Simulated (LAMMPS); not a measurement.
Geometry relaxation of MoS2 (part 1 of 2)

- system: MoS2 (slab, 6 atoms in the cell)
- method: classical potential MoS.rebomos (style rebomos) (LAMMPS 22 Jul 2025 update 4)

The geometry comes from this level: r2scan-rvv10.

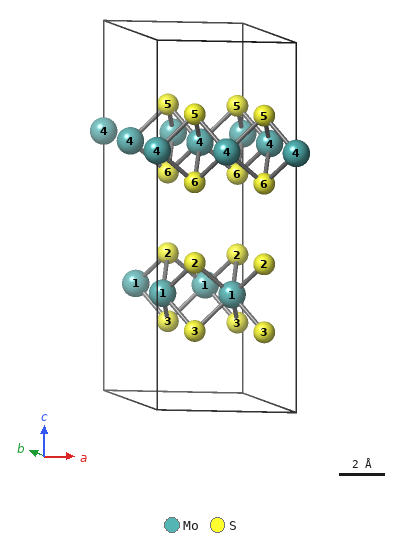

*The starting structure (ball-and-stick view of the 2 × 2 repeat of the cell, with the vacuum cut short, seen slightly off an axis; atoms are numbered from 1 in the order of the input). An atom can appear more than once, as a periodic image.*

Near neighbours in the periodic cell (some may lie outside the picture): Mo has 6 S at 2.40 Å; S has 3 Mo at 2.40 Å.

Input file:
```
units metal
boundary p p p
atom_style atomic
read_data data.lmp
pair_style rebomos
pair_coeff * * MoS.rebomos Mo S
thermo_style custom step pe press pxx pyy pzz pyz pxz pxy vol fmax
thermo_modify format float %.8f
dump 1 all custom 10 dump.lmp id type x y z fx fy fz
dump_modify 1 sort id format float %.8f
thermo 10
fix 1 all box/relax x 0.0 y 0.0 xy 0.0 vmax 0.001
min_style cg
minimize 0.0 1.0e-6 400 4000
minimize 0.0 1.0e-6 400 4000
unfix 1
undump 1
write_dump all custom end.lmp id type x y z modify sort id format float %.8f
run 0
```

File data.lmp:
```
crystal

6 atoms
2 atom types

0.0 3.17156419 xlo xhi
0.0 2.74665516 ylo yhi
0.0 43.38003584 zlo zhi
-1.58578210 -0.00000000 0.00000000 xy xz yz

Masses

1 95.9500
2 32.0600

Atoms

1 1 0.00000000 1.83110344 10.59953804
2 2 1.58578210 0.91555172 12.15549034
3 2 1.58578210 0.91555172 9.04359455
4 1 3.17156419 0.00000000 17.40046196
5 2 1.58578210 0.91555172 18.95640545
6 2 1.58578210 0.91555172 15.84450966
```

Hardware: 1 thread of Arm Neoverse V1, 24 GiB of memory available, shared host.

Launch command:
```bash
lmp -in in.lmp -log none -nocite
```

Output:
```
using 1 OpenMP thread(s) per MPI task
Reading data file ...
  triclinic box = (0 0 0) to (3.1715642 2.7466552 43.380036) with tilt (-1.5857821 -0 0)
WARNING: Triclinic box skew is large. LAMMPS will run inefficiently. (src/src/domain.cpp:221)
  1 by 1 by 1 MPI processor grid
  reading atoms ...
  6 atoms
  read_data CPU = 0.000 seconds
Neighbor list info ...
  max neighbors/atom: 2000, page size: 100000
  master list distance cutoff = 13.4
  ghost atom cutoff = 13.4
  binsize = 6.7, bins = 1 1 7
  1 neighbor lists, perpetual/occasional/extra = 1 0 0
  (1) pair rebomos, perpetual
      attributes: full, newton on, ghost
      pair build: full/bin/ghost
      stencil: full/ghost/bin/3d
      bin: standard
Setting up cg style minimization ...
  Unit style    : metal
  Current step  : 0
WARNING: Energy due to 6 extra global DOFs will be included in minimizer energies
 (src/src/min.cpp:222)
Per MPI rank memory allocation (min/avg/max) = 5.244 | 5.244 | 5.244 Mbytes
   Step         PotEng         Press           Pxx            Pyy            Pzz            Pyz            Pxz            Pxy           Volume          Fmax
         0  -42.84451649 18930.79434911 8907.41729846 8907.41688899 38977.54885987 0.00000000 0.00000001 0.00040663 377.89187096 1.54317305
        10  -42.98655467 5477.54473119 -476.10184558 -476.20224869 17384.93828783 -0.00003991 0.07555146 197.02502611 380.92226130 0.71101002
        20  -43.03638557 -877.92247090 -529.65248458 -508.80387289 -1595.31105521 -0.00407093 -0.08400396 -221.82402135 376.97749197 0.02933205
        30  -43.03867105 -859.79703040 -522.21396867 -616.48280157 -1440.69432097 0.01578491 -0.08795515 -234.86967034 377.03399170 0.02560176
        40  -43.04013529 -49.00449774 172.11156865 -230.33025621 -88.79480565 0.07343168 0.05197770 194.76363708 376.85924750 0.04361455
        50  -43.04129590 -345.01360822 -183.12003857 25.63737414 -877.55816024 -0.14186769 0.03289273 -50.42163440 376.71836899 0.03115113
        60  -43.04238633 -403.80865573 351.12032868 -394.82868534 -1167.71761053 -0.63666563 1.28839445 80.80586951 376.58801583 0.02890517
        70  -43.04281702 -193.81874497 -50.89017341 48.43185551 -578.99791701 0.33703687 -1.19628452 -277.87954878 376.68675849 0.01276194
        80  -43.04345126 -186.84725931 -278.05635925 186.39547495 -468.88089364 -1.80251480 6.11205276 279.14070636 376.72585578 0.02615658
        90  -43.04366537 -200.71719706 202.36491474 -219.20902818 -585.30747773 0.77637721 -2.71157891 1.62382129 376.66421575 0.01053113
       100  -43.04388705 -315.89411024 -251.66144608 120.52260005 -816.54348468 -2.43110086 8.34284997 -345.41848315 376.64831546 0.01941279
       110  -43.04413740 -124.73041675 -92.18947537 103.93515072 -385.93692561 0.42477297 -1.40923163 68.39058241 376.67070220 0.00547627
       120  -43.04422649 -98.65111250 28.89529797 -24.55331910 -300.29531637 0.89021462 -3.04189673 9.29016615 376.68562786 0.00387327
       130  -43.04442822 -59.02323850 1.22116114 -15.27936546 -163.01151119 -10.29138793 34.91158599 -37.27300869 376.69738638 0.00297762
       140  -43.04443665 -35.98896317 -29.35012655 36.32860259 -114.94536557 8.09716113 -27.43660585 0.94618104 376.69708555 0.00155686
       150  -43.04445385 -11.99693959 23.23707145 30.83763151 -90.06552174 -27.45971655 93.21303627 42.26400481 376.67584065 0.00481599
       160  -43.04445952 -16.60535058 8.75710484 -10.20903220 -48.36412437 -0.25138483 0.83913918 -3.72121892 376.70639383 0.00065102
       170  -43.04446073 -9.53571465 -2.77516789 11.50299262 -37.33496868 1.03471902 -3.49663572 -4.54819287 376.70375185 0.00054632
       180  -43.04446220 -9.14463249 -2.91363638 4.18526745 -28.70552855 0.25015485 -0.84541065 5.91699326 376.70739831 0.00040903
       190  -43.04446278 -8.30517452 7.37832389 -6.68860112 -25.60524632 -0.33971808 1.14234463 2.51163121 376.70768374 0.00031421
       200  -43.04446401 -1.88117239 1.10380491 0.89516305 -7.64248512 3.94814812 -13.39083124 -5.44520020 376.70873111 0.00060073
       210  -43.04446411 -1.90341276 -1.67363908 2.77482812 -6.81142732 -0.48592684 1.64803682 1.93969581 376.70913845 0.00017279
       220  -43.04446416 1.41184253 3.76111634 3.41807948 -2.94366825 1.70984632 -5.80547407 2.55326359 376.70717854 0.00034353
       230  -43.04446423 -0.27235792 -0.24000868 0.32162973 -0.89869483 -0.14323193 0.48649504 0.22031332 376.70996698 0.00002313
       240  -43.04446423 -0.27043870 0.06327529 0.01088575 -0.88547715 0.05194973 -0.17608527 -0.02470735 376.70996215 0.00001101
       250  -43.04446423 -0.17328839 -0.31042742 0.42050932 -0.62994707 0.03232384 -0.10890405 -0.18539136 376.70995395 0.00001864
       260  -43.04446423 -0.15462383 0.01817611 -0.05214102 -0.42990659 -0.02860658 0.09687352 0.13931250 376.71004798 0.00000700
       270  -43.04446423 -0.07834158 0.05268527 -0.19024587 -0.09746416 0.08328766 -0.28228950 -0.19465352 376.71014051 0.00001781
       280  -43.04446423 -0.09105687 -0.07065783 0.04963021 -0.25214299 -0.00181652 0.00625129 -0.01848987 376.71005385 0.00000308
       290  -43.04446423 -0.09875244 0.00683046 -0.06573434 -0.23735344 -0.00156783 0.00523149 0.03922225 376.71006882 0.00000323
       300  -43.04446423 -0.04006132 0.04693373 -0.03937241 -0.12774528 0.00878448 -0.02982594 -0.00726494 376.71005181 0.00000168
       310  -43.04446423 -0.03414059 -0.01316499 0.01435727 -0.10361404 -0.00673186 0.02286330 -0.03430629 376.71005756 0.00000177
       320  -43.04446423 -0.02678319 -0.01795398 0.01840986 -0.08080545 0.01557193 -0.05279500 0.03699096 376.71005916 0.00000281
       330  -43.04446423 -0.02205661 0.04045069 -0.03815819 -0.06846234 -0.00198167 0.00664882 0.00875234 376.71005934 0.00000192
       340  -43.04446423 -0.01807269 -0.03661600 0.02848467 -0.04608673 0.00945067 -0.03199993 -0.04066347 376.71006553 0.00000197
       350  -43.04446423 -0.01111988 -0.00062167 0.00070939 -0.03344737 0.00064764 -0.00220391 0.00638478 376.71006318 0.00000041
       360  -43.04446423 -0.00977182 -0.00094795 0.00103212 -0.02939963 -0.00076139 0.00257847 -0.00083681 376.71006353 0.00000036
Loop time of 0.0877191 on 1 procs for 360 steps with 6 atoms

99.2% CPU use with 1 MPI tasks x 1 OpenMP threads

Minimization stats:
  Stopping criterion = force tolerance
  Energy initial, next-to-last, final =
     -42.8445164881178   -43.044464230529   -43.044464230529
  Force two-norm initial, final = 4.2570439 9.7583157e-07
  Force max component initial, final = 2.1009175 3.5801968e-07
  Final line search alpha, max atom move = 1 3.5801968e-07
  Iterations, force evaluations = 360 686

MPI task timing breakdown:
Section |  min time  |  avg time  |  max time  |%varavg| %total
---------------------------------------------------------------
Pair    | 0.07604    | 0.07604    | 0.07604    |   0.0 | 86.69
Neigh   | 0          | 0          | 0          |   0.0 |  0.00
Comm    | 0.0025551  | 0.0025551  | 0.0025551  |   0.0 |  2.91
Output  | 0.001463   | 0.001463   | 0.001463   |   0.0 |  1.67
Modify  | 0          | 0          | 0          |   0.0 |  0.00
Other   |            | 0.007661   |            |       |  8.73

Nlocal:              6 ave           6 max           6 min
Histogram: 1 0 0 0 0 0 0 0 0 0
Nghost:           1062 ave        1062 max        1062 min
Histogram: 1 0 0 0 0 0 0 0 0 0
Neighs:              0 ave           0 max           0 min
Histogram: 1 0 0 0 0 0 0 0 0 0
FullNghs:         2040 ave        2040 max        2040 min
Histogram: 1 0 0 0 0 0 0 0 0 0

Total # of neighbors = 2040
Ave neighs/atom = 340
Neighbor list builds = 0
Dangerous builds = 0
Setting up cg style minimization ...
  Unit style    : metal
  Current step  : 360
WARNING: Energy due to 6 extra global DOFs will be included in minimizer energies
 (src/src/min.cpp:222)
Per MPI rank memory allocation (min/avg/max) = 6.495 | 6.495 | 6.495 Mbytes
   Step         PotEng         Press           Pxx            Pyy            Pzz            Pyz            Pxz            Pxy           Volume          Fmax
       360  -43.04446423 -0.00977182 -0.00094795 0.00103212 -0.02939963 -0.00076139 0.00257847 -0.00083681 376.71006353 0.00000036
       366  -43.04446423 -0.00060687 -0.00096472 0.00127745 -0.00213333 -0.00014206 0.00049233 -0.00033089 376.71006546 0.00000035
Loop time of 0.00172349 on 1 procs for 6 steps with 6 atoms

100.0% CPU use with 1 MPI tasks x 1 OpenMP threads

Minimization stats:
  Stopping criterion = force tolerance
  Energy initial, next-to-last, final =
      -43.044464230529  -43.0444642305307  -43.0444642305309
  Force two-norm initial, final = 9.7557406e-07 9.3313429e-07
  Force max component initial, final = 3.5801969e-07 3.540165e-07
  Final line search alpha, max atom move = 1 3.540165e-07
  Iterations, force evaluations = 6 12

MPI task timing breakdown:
Section |  min time  |  avg time  |  max time  |%varavg| %total
---------------------------------------------------------------
Pair    | 0.0014782  | 0.0014782  | 0.0014782  |   0.0 | 85.77
Neigh   | 0          | 0          | 0          |   0.0 |  0.00
Comm    | 5.4839e-05 | 5.4839e-05 | 5.4839e-05 |   0.0 |  3.18
Output  | 0          | 0          | 0          |   0.0 |  0.00
Modify  | 0          | 0          | 0          |   0.0 |  0.00
Other   |            | 0.0001904  |            |       | 11.05

Nlocal:              6 ave           6 max           6 min
Histogram: 1 0 0 0 0 0 0 0 0 0
Nghost:           1062 ave        1062 max        1062 min
Histogram: 1 0 0 0 0 0 0 0 0 0
Neighs:              0 ave           0 max           0 min
Histogram: 1 0 0 0 0 0 0 0 0 0
FullNghs:         2040 ave        2040 max        2040 min
Histogram: 1 0 0 0 0 0 0 0 0 0

Total # of neighbors = 2040
Ave neighs/atom = 340
Neighbor list builds = 0
Dangerous builds = 0
WARNING: No fixes with time integration, atoms won't move
Setting up Verlet run ...
  Unit style    : metal
  Current step  : 366
  Time step     : 0.001
Per MPI rank memory allocation (min/avg/max) = 4.119 | 4.119 | 4.119 Mbytes
   Step         PotEng         Press           Pxx            Pyy            Pzz            Pyz            Pxz            Pxy           Volume          Fmax
       366  -43.04446423 -0.00060687 -0.00096472 0.00127745 -0.00213333 -0.00014206 0.00049233 -0.00033089 376.71006546 0.00000035
Loop time of 1.213e-06 on 1 procs for 0 steps with 6 atoms

164.9% CPU use with 1 MPI tasks x 1 OpenMP threads

MPI task timing breakdown:
Section |  min time  |  avg time  |  max time  |%varavg| %total
---------------------------------------------------------------
Pair    | 0          | 0          | 0          |   0.0 |  0.00
Neigh   | 0          | 0          | 0          |   0.0 |  0.00
Comm    | 0          | 0          | 0          |   0.0 |  0.00
Output  | 0          | 0          | 0          |   0.0 |  0.00
Modify  | 0          | 0          | 0          |   0.0 |  0.00
Other   |            | 1.213e-06  |            |       |100.00

Nlocal:              6 ave           6 max           6 min
Histogram: 1 0 0 0 0 0 0 0 0 0
Nghost:           1062 ave        1062 max        1062 min
Histogram: 1 0 0 0 0 0 0 0 0 0
Neighs:              0 ave           0 max           0 min
Histogram: 1 0 0 0 0 0 0 0 0 0
FullNghs:         2040 ave        2040 max        2040 min
Histogram: 1 0 0 0 0 0 0 0 0 0

Total # of neighbors = 2040
Ave neighs/atom = 340
Neighbor list builds = 0
Dangerous builds = 0
```

Trajectory as extended XYZ (Å, eV, eV/Å), 38 frames, from step=0 to step=366:
```
6
Lattice="3.1716 0.0000 0.0000 -1.5858 2.7467 0.0000 0.0000 0.0000 43.3800" Properties=species:S:1:pos:R:3:forces:R:3 step=0 energy=-42.84452 pressure_GPa=1.89
Mo    0.0000    1.8311   10.5995    0.0000   0.0000   0.0053
S     1.5858    0.9156   12.1555    0.0000   0.0000   1.5432
S     1.5858    0.9156    9.0436    0.0000   0.0000  -1.5053
Mo    0.0000    0.0000   17.4005    0.0000   0.0000  -0.0053
S     1.5858    0.9156   18.9564    0.0000   0.0000   1.5053
S     1.5858    0.9156   15.8445    0.0000   0.0000  -1.5432
6
Lattice="3.1843 0.0000 0.0000 -1.5937 2.7576 0.0000 0.0000 0.0000 43.3800" Properties=species:S:1:pos:R:3:forces:R:3 step=10 energy=-42.98655 pressure_GPa=0.55
Mo   -0.0076    1.8329   10.5998    0.0128   0.0000   0.0128
S     1.5854    0.9137   12.1864   -0.0064   0.0000   0.7110
S     1.5854    0.9137    9.0136   -0.0064   0.0000  -0.6818
Mo   -0.0062   -0.0055   17.4002   -0.0128   0.0000  -0.0128
S     1.5852    0.9137   18.9864    0.0064   0.0000   0.6818
S     1.5852    0.9137   15.8136    0.0064   0.0000  -0.7110
6
Lattice="3.1678 0.0000 0.0000 -1.5819 2.7433 0.0000 0.0000 0.0000 43.3800" Properties=species:S:1:pos:R:3:forces:R:3 step=20 energy=-43.03639 pressure_GPa=-0.09
Mo    0.0033    1.8305   10.6043   -0.0096  -0.0005   0.0134
S     1.5864    0.9161   12.2272    0.0048   0.0002  -0.0028
S     1.5864    0.9161    8.9818    0.0048   0.0002   0.0293
Mo    0.0018    0.0017   17.3957    0.0096   0.0005  -0.0134
S     1.5865    0.9161   19.0182   -0.0048  -0.0002  -0.0293
S     1.5865    0.9161   15.7728   -0.0048  -0.0002   0.0028
6
Lattice="3.1677 0.0000 0.0000 -1.5818 2.7437 0.0000 0.0000 0.0000 43.3800" Properties=species:S:1:pos:R:3:forces:R:3 step=30 energy=-43.03867 pressure_GPa=-0.09
Mo    0.0034    1.8306   10.6302   -0.0108   0.0021   0.0128
S     1.5864    0.9160   12.2528    0.0054  -0.0010  -0.0007
S     1.5864    0.9160    9.0079    0.0054  -0.0010   0.0256
Mo    0.0018    0.0015   17.3698    0.0108  -0.0021  -0.0128
S     1.5865    0.9160   18.9921   -0.0054   0.0010  -0.0256
S     1.5865    0.9160   15.7472   -0.0054   0.0010   0.0007
6
Lattice="3.1661 0.0000 0.0000 -1.5852 2.7438 0.0000 0.0000 0.0000 43.3800" Properties=species:S:1:pos:R:3:forces:R:3 step=40 energy=-43.04014 pressure_GPa=-0.00
Mo    0.0015    1.8306   10.6511    0.0005   0.0071   0.0137
S     1.5850    0.9160   12.2717   -0.0002  -0.0036   0.0436
S     1.5850    0.9160    9.0310   -0.0002  -0.0036  -0.0223
Mo    0.0025    0.0014   17.3489   -0.0005  -0.0071  -0.0137
S     1.5852    0.9160   18.9690    0.0002   0.0036   0.0223
S     1.5852    0.9160   15.7283    0.0002   0.0036  -0.0436
6
Lattice="3.1672 0.0000 0.0000 -1.5831 2.7419 0.0000 0.0000 0.0000 43.3800" Properties=species:S:1:pos:R:3:forces:R:3 step=50 energy=-43.04130 pressure_GPa=-0.03
Mo    0.0025    1.8303   10.6662   -0.0006  -0.0043   0.0312
S     1.5860    0.9163   12.2888    0.0003   0.0022   0.0012
S     1.5860    0.9163    9.0449    0.0003   0.0022  -0.0005
Mo    0.0022    0.0024   17.3338    0.0006   0.0043  -0.0312
S     1.5859    0.9164   18.9551   -0.0003  -0.0022   0.0005
S     1.5859    0.9164   15.7112   -0.0003  -0.0022  -0.0012
6
Lattice="3.1643 0.0000 0.0000 -1.5821 2.7435 0.0000 0.0000 0.0000 43.3800" Properties=species:S:1:pos:R:3:forces:R:3 step=60 energy=-43.04239 pressure_GPa=-0.04
Mo    0.0030    1.8303   10.6867    0.0203   0.0222  -0.0012
S     1.5861    0.9162   12.3092   -0.0101  -0.0111  -0.0008
S     1.5861    0.9162    9.0637   -0.0102  -0.0111   0.0289
Mo    0.0042    0.0019   17.3133   -0.0203  -0.0222   0.0012
S     1.5855    0.9159   18.9363    0.0102   0.0111  -0.0289
S     1.5855    0.9159   15.6908    0.0101   0.0111   0.0008
6
Lattice="3.1668 0.0000 0.0000 -1.5809 2.7420 0.0000 0.0000 0.0000 43.3800" Properties=species:S:1:pos:R:3:forces:R:3 step=70 energy=-43.04282 pressure_GPa=-0.02
Mo    0.0041    1.8303   10.6934   -0.0128  -0.0017   0.0099
S     1.5866    0.9163   12.3151    0.0063   0.0009   0.0123
S     1.5866    0.9163    9.0719    0.0064   0.0008   0.0030
Mo    0.0023    0.0023   17.3066    0.0128   0.0017  -0.0099
S     1.5867    0.9163   18.9281   -0.0064  -0.0008  -0.0030
S     1.5866    0.9163   15.6849   -0.0063  -0.0009  -0.0123
6
Lattice="3.1680 0.0000 0.0000 -1.5859 2.7413 0.0000 0.0000 0.0000 43.3800" Properties=species:S:1:pos:R:3:forces:R:3 step=80 energy=-43.04345 pressure_GPa=-0.02
Mo    0.0000    1.8302   10.7082    0.0262  -0.0070   0.0072
S     1.5854    0.9165   12.3297   -0.0128   0.0034   0.0101
S     1.5855    0.9165    9.0867   -0.0133   0.0035   0.0029
Mo    0.0024    0.0027   17.2918   -0.0262   0.0070  -0.0072
S     1.5848    0.9164   18.9133    0.0133  -0.0035  -0.0029
S     1.5849    0.9164   15.6703    0.0128  -0.0034  -0.0101
6
Lattice="3.1653 0.0000 0.0000 -1.5826 2.7431 0.0000 0.0000 0.0000 43.3800" Properties=species:S:1:pos:R:3:forces:R:3 step=90 energy=-43.04367 pressure_GPa=-0.02
Mo    0.0031    1.8304   10.7124    0.0021   0.0105   0.0062
S     1.5859    0.9162   12.3342   -0.0011  -0.0052   0.0039
S     1.5858    0.9162    9.0906   -0.0009  -0.0053   0.0086
Mo    0.0032    0.0019   17.2876   -0.0021  -0.0105  -0.0062
S     1.5858    0.9161   18.9094    0.0009   0.0053  -0.0086
S     1.5858    0.9161   15.6658    0.0011   0.0052  -0.0039
```

Timing: the LAMMPS run behind this (6 atoms in its input) needed 0.21 s of wall time on one thread of Arm Neoverse V1. The machine was shared, so the time is rough.
